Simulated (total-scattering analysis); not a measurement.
# Which pairs make the peaks of G(r)? The case of zinc-blende GaP

64 atoms of zinc-blende GaP at 490 K were simulated by ab initio molecular dynamics, DFT, PBEsol, plane waves, PAW, Langevin thermostat, no spin, fixed volume, run in the unnamed code. The density is 4.09 g/cm³. All curves are averages over 1.2 ps.

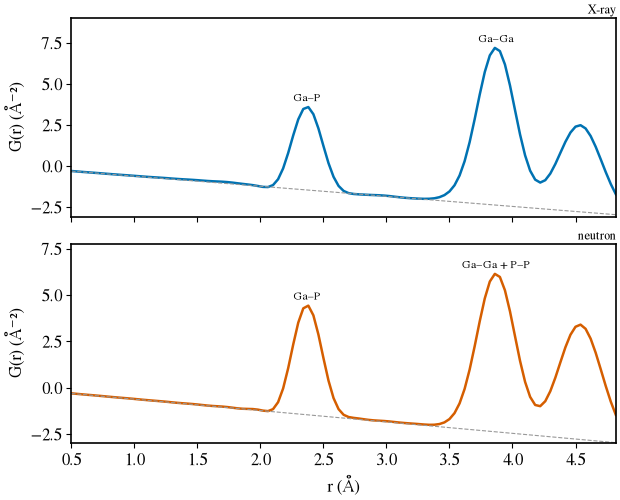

In the X-ray curve the peak at 2.37 Å comes mainly from Ga–P pairs and that at 3.87 Å from Ga–Ga pairs. In the neutron curve the peak at 2.37 Å comes mainly from Ga–P pairs and that at 3.87 Å from Ga–Ga and P–P pairs together. X-rays bring out Ga–Ga (45 % of their weight at Q = 0, 34 % for neutrons), neutrons P–P (17 % against 11 %). At small r no two atoms meet, and G(r) follows −4πρ₀r (dashed) with ρ₀ = 0.0489 atoms per Å³. Measured curves are checked by that slope. The curves include the broadening of a measurement up to Q = 25 Å⁻¹ with a Lorch window.

Run time: 1.8 h on 4 threads of Arm Neoverse V1, shared host (unnamed code, dynamics stopped short of 651 steps, PBEsol, GaP, 64 atoms, k-mesh 1×1×1, cutoff 420 eV).
